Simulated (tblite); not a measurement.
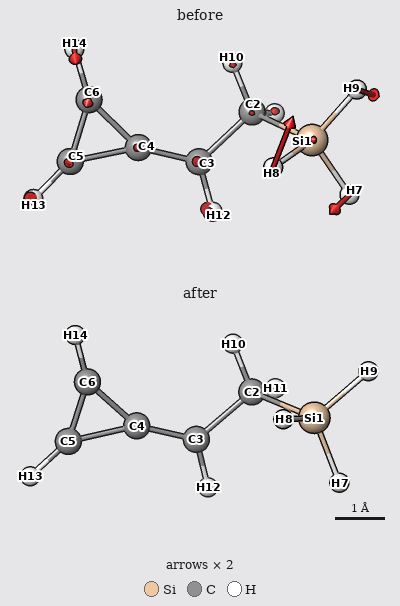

The structure of C₅H₈Si before (top) and after (bottom) a relaxation, at one scale. The red arrows give the displacements, magnified 2 times.

The picture is a ball-and-stick view, seen face on.

Level of theory: GFN2-xTB geometry optimisation, gas phase (tblite). 

What changed between the two?

Answer. After 87 geometry steps the energy has fallen by 4.39 kcal/mol. The largest move after the best rigid fit is that of H8, 0.64 Å. By element the largest moves are H 0.64 Å, C 0.14 Å, Si 0.08 Å. Among the contacts that change: Si1–C2 1.866 → 1.906 Å, C6–H14 1.103 → 1.063 Å, C2–H11 1.122 → 1.093 Å, C2–H10 1.112 → 1.091 Å. Among the angles between lasting bonds that change: Si1–C2–C3 103.7° → 111.7°, C2–Si1–H9 113.6° → 109.4°, H10–C2–H11 111.2° → 107.0°. Among other motions, torsion angles change about Si1–C2 by about 25°.

Time and hardware: the GFN2-xTB geometry optimisation behind this (14 atoms in its input) took 0.47 s of wall time on one thread of Arm Neoverse V1, with a peak memory of 0.18 GiB. The host was shared with other jobs.
